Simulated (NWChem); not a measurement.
# M06-2X/cc-pVTZ run of BrLi (SMILES [Li][Br])

Aim: the electronic atomisation energy of BrLi at M06-2X/cc-pVTZ, from 3 runs. 

The results are computed with NWChem 7.3.0.

**1. The structure to begin with**

The species is BrLi (2 atoms), typed as a singlet with charge 0. SMILES: `[Li][Br]`. The shape is that of a PBE0-D4/def2-TZVP optimisation.

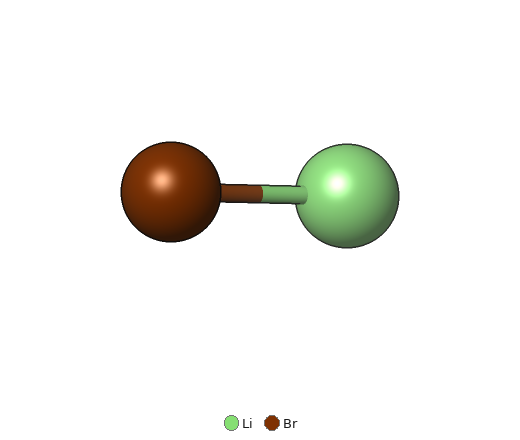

The structure, seen from a chosen angle (lithium green, bromine brown).

**2. A single-point energy at M06-2X/cc-pVTZ**

brli.nw

```
start brli
memory total 2200 mb

geometry noautosym nocenter noautoz
  Li   -0.910300    0.277700   -0.476100
  Br    0.939700   -0.337900    0.480100
end

basis spherical bse
  * library cc-pVTZ
end

dft
  xc m06-2x
  grid xcoarse
  convergence energy 1e-08
  maxiter 100
  mulliken
  print low
end

task dft energy
```

The run is started by

```sh
$ nwchem brli.nw > brli.out
```

Output:

```text
Northwest Computational Chemistry Package (NWChem) 7.3.0
             --------------------------------------------------------

           Job information
           ---------------

    nwchem branch   = 7.3.0
    use scalapack   = T
    input           = brli.nw
    prefix          = brli.
    data base       = ./brli.db
    status          = startup
    nproc           =        1

           Memory information
           ------------------

    heap     =     72089596 doubles =      550.0 Mbytes
    stack    =     72089601 doubles =      550.0 Mbytes
    global   =    144179200 doubles =     1100.0 Mbytes (distinct from heap & stack)
    total    =    288358397 doubles =     2200.0 Mbytes
    verify   = yes
    hardfail = no

[... 30 lines left out ...]
            Nuclear Dipole moment (a.u.)
[... 59 lines left out ...]
   convergence    iter        energy       DeltaE   RMS-Dens  Diis-err    time
[... 11 lines left out ...]
         Total DFT energy =    -2581.841007161262
      One electron energy =    -3646.608735552348
           Coulomb energy =     1132.533495638855
    Exchange-Corr. energy =      -93.352428078679
 Nuclear repulsion energy =       25.586660830910
[... 3 lines left out ...]
     Total iterative time =     61.0s

     ---------------------------------------------
      Total Density - Mulliken Population Analysis
     ---------------------------------------------

    Atom       Charge   Shell Charges
 -----------   ------   -------------------------------------------------------
    1 Li   3     2.67   1.99 -0.00  0.20 -0.01  0.22  0.12  0.02  0.05  0.05  0.03
    2 Br  35    35.33   2.00  2.01  1.86  0.40  1.17  0.45  6.00  5.83  1.21  2.86  1.54  9.68  0.32  0.01  0.00

     -------------------------------------------
      Total Density - Lowdin Population Analysis
     -------------------------------------------

    Atom       Charge   Shell Charges
 -----------   ------   -------------------------------------------------------
    1 Li   3     3.52   1.18  0.79  0.16  0.06  0.26  0.26  0.07  0.17  0.29  0.28
    2 Br  35    34.48   2.00  1.93  1.29  0.69  1.09  0.50  5.99  4.81  1.86  2.81  1.51  9.35  0.62  0.03  0.00

 Task  times  cpu:       69.2s     wall:       69.2s
 Total times  cpu:       69.2s     wall:       69.2s
```

It took 70 s on 1 thread of AMD EPYC 7R13 (Zen 3), shared host; peak memory 0.11 GiB.

**3. The Br atom at the same level**

work.nw

```
start work
memory stack 880 mb heap 220 mb global 1100 mb
charge 0

geometry units au noautosym nocenter noautoz
   Br  0.00000000  0.00000000  0.00000000
end

basis spherical bse
   Br library cc-pVTZ
end

dft
   xc m06-2x
   mult 2
   grid xcoarse
   convergence energy 1e-08
   maxiter 100
   mulliken
   print low
end

task dft energy
```

Run the same way, it converges to -2574.19830 Eh (log not shown).

**4. The Li atom**

geom.nw

```
start geom
memory stack 880 mb heap 220 mb global 1100 mb

geometry units atomic noautosym nocenter noautoz
 Li   0.00000000   0.00000000   0.00000000
end

basis spherical bse
 * library cc-pVTZ
end

dft
 xc m06-2x
 mult 2
 grid xcoarse
 convergence energy 1e-08
 iterations 100
 mulliken
 noprint "final vectors analysis"
end

task dft energy
```

Run the same way, it converges to -7.47999 Eh (log not shown).

**5. Summary of results**

Level: M06-2X/cc-pVTZ.

| quantity | value |
| --- | --- |
| molecule: total energy | -2581.84101 Eh |
| Br atom: total energy | -2574.19830 Eh |
| Br atom: ⟨S²⟩ | 0.753 |
| Li atom: total energy | -7.47999 Eh |
| Li atom: ⟨S²⟩ | 0.750 |
| electronic atomisation energy | 4.428 eV |

Taking the molecule apart into free atoms costs 4.43 eV (427 kJ/mol), before zero-point energy and without spin-orbit coupling.
